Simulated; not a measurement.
# Geometry relaxation, with input and output: H2

H2, computed with RKS PBE-D4/def2-SVPD.

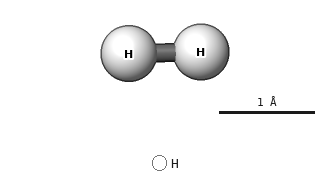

**Figure 1.** The structure as given in the input (ball-and-stick view, seen at an oblique angle).

## Results in brief

- outcome: converged
- total energy: −31.5846 eV
- mean-field energy: −31.5826 eV
- largest force (length of the vector) at the end: under 0.001 eV/Å
- hardware: 1 thread of AMD EPYC (Zen 3), 24 GiB of memory available, shared host
- peak memory: 0.087 GiB

## The input
```yaml
crystal:
  periodic: [false, false, false]
  atoms:
    - { symbol: H, position_ang: [0.0, 0.0, -0.02378] }
    - { symbol: H, position_ang: [0.0, 0.0, 0.74378] }
basis:
  gaussian: { orbitals: def2-SVPD }
hamiltonian:
  xc: pbe
  dispersion: d4
output:
  forces: true
relax:
  f_tol: 0.003
  max_steps: 120
```

Command:
```bash
dft run input.yaml --threads 1 --pin off --max-ram 2560MiB --backend cpu --events-out ev --progress --plain --runs-dir out
```

## The program's output
```
The last accepted step is kept in [file] (removed where the run ends without a failure and the disk answers)
Engine: dft, x86_64-unknown-linux-gnu
Functional definition: PBE
  parameter kappa = 0.804
  parameter beta = 0.06672455060314922
  exchange = pbe_x(kappa = kappa, mu = beta*pi^2/3)
  correlation = pbe_c(beta = beta)
128 factors; their error is unknown
mean field evaluation 1: about -31.3466 eV, gradient 7.3e0 eV
mean field evaluation 2: about -31.5605 eV, gradient 2.3e0 eV
mean field evaluation 4: about -31.5845 eV, gradient 1.3e-2 eV
mean field evaluation 8: about -31.5826 eV, gradient 7.4e-6 eV
mean field -31.58257058 eV, -1.1606380614 hartree, gradient 7.4e-6 eV, S^2 0.000000; 0 other end points of the search recorded, 0 dependent functions left out
the calculation of the forces begins
reference -31.58258486 eV, -1.1606385863 hartree; 1, 1 occupied and 15, 15 virtual orbitals, 128 factors
relax step   1: F+E_penalty+E_count = -31.58460386 eV  Δ(F+E_penalty+E_count) = +0.000e0 eV  max|allowed force component| = 3.363e-3 eV/Å  Δτ_max = 0.0000 Å  (16 SCF iters, accepted)
these checks for a lower state are left out or cut short: starts, cluster_reference, orbital_swaps, neighbouring_geometries, increment
128 factors; their error is unknown
mean field -31.58257065 eV, -1.1606380638 hartree, gradient 1.5e-6 eV, S^2 0.000000; 0 other end points of the search recorded, 0 dependent functions left out
the calculation of the forces begins
reference -31.58258493 eV, -1.1606385888 hartree; 1, 1 occupied and 15, 15 virtual orbitals, 128 factors
relax step   2: F+E_penalty+E_count = -31.58460402 eV  Δ(F+E_penalty+E_count) = -1.669e-7 eV  max|allowed force component| = 8.107e-5 eV/Å  Δτ_max = 0.0001 Å  (11 SCF iters, accepted)
128 factors; their error is unknown
mean field evaluation 16: about -31.5844 eV, gradient 3.2e-2 eV
mean field -31.58257065 eV, -1.1606380638 hartree, gradient 1.2e-6 eV, S^2 0.000000; 1 other end points of the search recorded, 0 dependent functions left out
the calculation of the forces begins
reference -31.58258493 eV, -1.1606385888 hartree; 1, 1 occupied and 15, 15 virtual orbitals, 128 factors
Total energy: -31.58461831 eV, -1.1607133140 hartree
Atom 0 at     0.000000    -0.000000    -0.023831 Å, force     0.000000    -0.000000     0.000081 eV/Å
Atom 1 at    -0.000000     0.000000     0.743831 Å, force     0.000000     0.000000    -0.000081 eV/Å
Dipole moment:    -0.000000    -0.000000    -0.000000 e Å
```

## Trajectory as extended XYZ (Å, eV, eV/Å), 2 frames, from step=1 to step=2
```
2
Properties=species:S:1:pos:R:3:forces:R:3 step=1 energy=-31.58460
H     0.0000    0.0000   -0.0238    0.0000   0.0000  -0.0034
H     0.0000    0.0000    0.7438    0.0000   0.0000   0.0034
2
Properties=species:S:1:pos:R:3:forces:R:3 step=2 energy=-31.58460
H     0.0000    0.0000   -0.0238    0.0000   0.0000   0.0001
H     0.0000    0.0000    0.7438    0.0000   0.0000  -0.0001
```

Timing: the run behind this (2 atoms in its input) needed 0.21 s on one thread of AMD EPYC 7B13 (Zen 3). The machine was shared, so the time is rough. The program was a development build.
